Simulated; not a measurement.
AlNH₄ClF: several calculations on one system

**1. Relaxation**

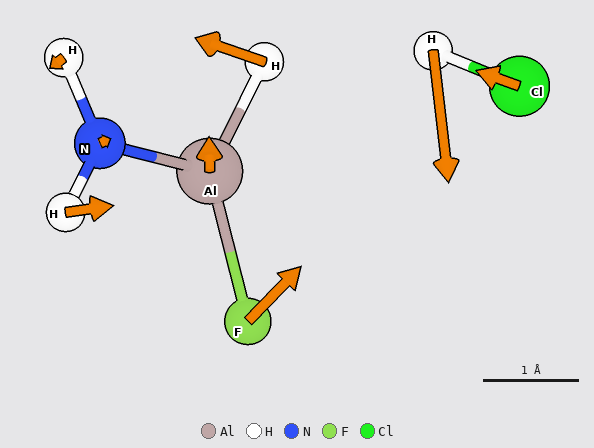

This is a relaxation of AlNH4ClF. The starting structure is drawn; orange arrows show the displacements, at their true length. The two geometries are superimposed by the best rigid fit.

A ball-and-stick model, seen from a free direction.

The run was meant to prepare an end point of a later path (reaction) calculation, from a guessed geometry; whether the relaxed structure still is that end point isn't judged here.

These are results of RKS B3LYP/def2-SVP, not measurements.

Input
```yaml
crystal:
  periodic: [false, false, false]
  atoms:
    - { symbol: Al, position_ang: [0.152842, -0.044046, -0.122803] }
    - { symbol: H, position_ang: [0.113527, -0.249786, 1.429162] }
    - { symbol: "N", position_ang: [1.623281, -0.251413, -1.068503] }
    - { symbol: H, position_ang: [2.535732, -0.511406, -0.707684] }
    - { symbol: H, position_ang: [1.677437, -0.091959, -2.070565] }
    - { symbol: F, position_ang: [-1.277064, 0.263152, -0.932781] }
    - { symbol: Cl, position_ang: [-0.106883, 2.78587, 1.793217] }
    - { symbol: H, position_ang: [-0.116472, 1.479988, 2.082957] }
basis:
  gaussian: { orbitals: def2-SVP }
hamiltonian:
  xc: b3lyp
relax:
  f_tol: 0.03
  max_steps: 50
output:
  orbitals: {}
```

Run as
```bash
dft run input.yaml --threads 2 --pin off --max-ram 3072MiB --backend cpu --events-out ev --progress --plain --runs-dir out
```

Q: What happened in the run?

A: The energy falls by 25.4 kJ/mol in 34 accepted moves (39 points after the start). The largest force component goes from 1 to 0.028 eV/Å. The line search rejected the trial steps at points 1, 12, 15, 20, 22 of the run, counted from 0. The forces were under the threshold at step 16 (counted from 0), but the run went on from there. The atom that moves furthest after the best rigid fit is H8 (1.50 Å). By element the largest moves are H 1.50 Å, F 0.82 Å, Cl 0.50 Å, Al 0.41 Å, N 0.13 Å. Near-neighbour distances that change, for instance: Al1–Cl7 3.427 → 2.982 Å, Al1–F6 1.672 → 1.701 Å, Cl7–H8 1.338 → 1.310 Å, Al1–N3 1.761 → 1.766 Å. Bond angles that change, for instance: N3–Al1–F6 118.4° → 115.8°.

**2. Relaxation**

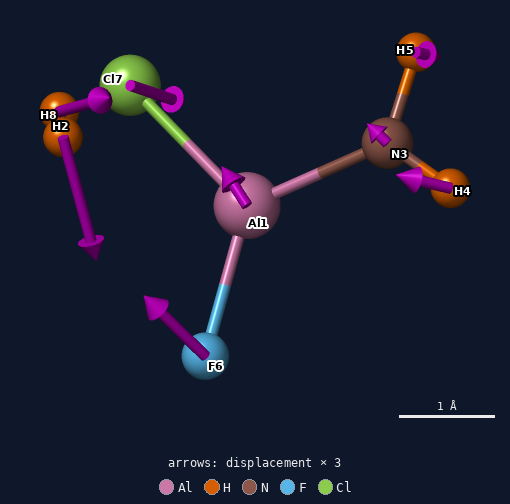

This is a relaxation of AlNH₄ClF. The starting structure is drawn; purple arrows show the displacements, 3 times their true length. The two geometries are superimposed by the best rigid fit.

The picture is a ball-and-stick view, seen at a tilt.

The run was meant to prepare an end point of a later path (reaction) calculation, from a guessed geometry; whether the relaxed structure still is that end point isn't judged here.

Method: RKS B3LYP/def2-SVP.

Input
```yaml
crystal:
  periodic: [false, false, false]
  atoms:
    - { symbol: Al, position_ang: [0.057168, 0.618811, -0.423094] }
    - { symbol: H, position_ang: [0.041777, -0.049676, 2.252347] }
    - { symbol: "N", position_ang: [1.617102, 0.051656, -0.989305] }
    - { symbol: H, position_ang: [1.828142, -0.848579, -1.407211] }
    - { symbol: H, position_ang: [2.462414, 0.609902, -0.917027] }
    - { symbol: F, position_ang: [-1.325518, -0.279685, -0.611161] }
    - { symbol: Cl, position_ang: [-0.09703, 2.630741, 0.427595] }
    - { symbol: H, position_ang: [0.018345, 0.647232, 2.070856] }
basis:
  gaussian: { orbitals: def2-SVP }
hamiltonian:
  xc: b3lyp
relax:
  f_tol: 0.03
  max_steps: 50
```

Run as
```bash
dft run input.yaml --threads 2 --pin off --max-ram 3072MiB --backend cpu --events-out ev --progress --plain --runs-dir out
```

Q: Which element moves most?

A: Hydrogen: up to 0.49 Å, against 0.35 Å for chlorine.

Q: Describe the change and its energy.

A: The atom that moves furthest after the best rigid fit is H2 (0.49 Å). Largest moves by element: H 0.49 Å, Cl 0.35 Å, F 0.34 Å, Al 0.17 Å, N 0.10 Å. Some distances before and after: Al1–Cl7 2.190 → 2.099 Å, H2–H8 0.721 → 0.762 Å, Al1–F6 1.660 → 1.667 Å. Among the angles between lasting bonds that change: N3–Al1–F6 122.0° → 119.4°, Al1–N3–H4 127.2° → 124.7°, Al1–N3–H5 122.7° → 124.7°. The energy falls by 14.8 kJ/mol in 17 accepted moves (18 points after the start). Largest force component: 1.7 eV/Å at the start, 0.013 eV/Å at the end. The line search rejected the trial step at point 15 of the run, counted from 0. The forces were under the threshold at step 14 (counted from 0), but the run went on from there.

Limits of the set-up: the start holds two separate molecules, 2.5 Å apart at their closest, whose relative position is a soft coordinate and is computed without a dispersion correction.

**3. Path**

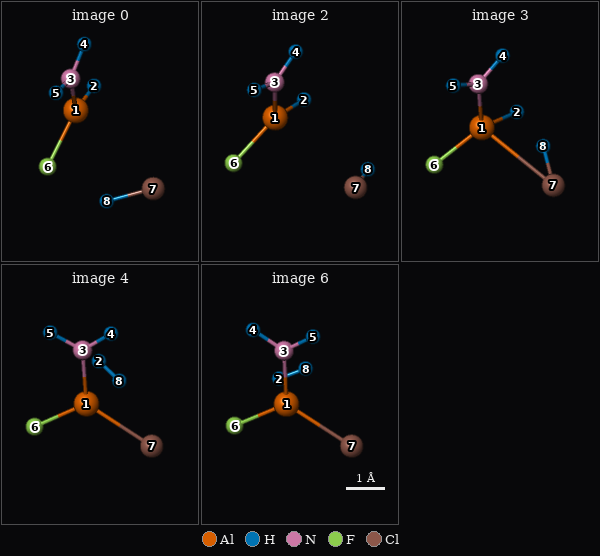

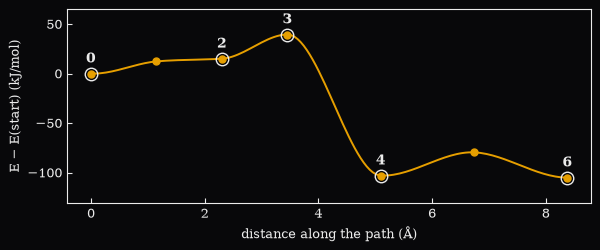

A nudged-elastic-band calculation for AlNH4ClF. Images are numbered from 0 (start) to 6 (end). A ball-and-stick model, seen from a free direction.

Level of theory: RKS B3LYP/def2-SVP. Run with 5 movable images; climbing image; force threshold 0.03 eV/Å; iteration limit 60; starting path through a guess of the saddle point.

Describe the mechanism and the energy profile.

The path has more than one stage, and so few images may leave a stage unresolved. Breaking: Al1–H2 (1.57 → 1.66 at the top → 2.42 Å), Cl7–H8 (1.31 → 1.45 at the top → 3.22 Å). Forming: Al1–Cl7 (2.98 → 2.49 at the top → 2.10 Å), H2–H8 (3.43 → 1.24 at the top → 0.76 Å). Forward barrier 39.5 kJ/mol, backward barrier 144.5 kJ/mol, with image 3 at the top; the reaction energy is −105.0 kJ/mol. The profile has 2 maxima (images 3, 5) with a dip at image 4 (−103.0 kJ/mol), so the process runs in steps. The band converged in 24 iterations. The largest component of the band force went from 16 to 0.023 eV/Å. The climbing image converged on the top of the path. Its vibrational analysis gives one imaginary mode (638i cm⁻¹), as a transition state must have.

Wall times: B3LYP/def2-SVP vibrational analysis, 42 s; B3LYP/def2-SVP relaxation (2 runs, 8 atoms), 27 to 59 s each; B3LYP/def2-SVP path search (8 atoms), 2.6 min. They ran on 2 threads of Intel Xeon Platinum 8488C (Sapphire Rapids). Each time covers all that its run computed. The hosts were shared with other jobs. The program was a development build.
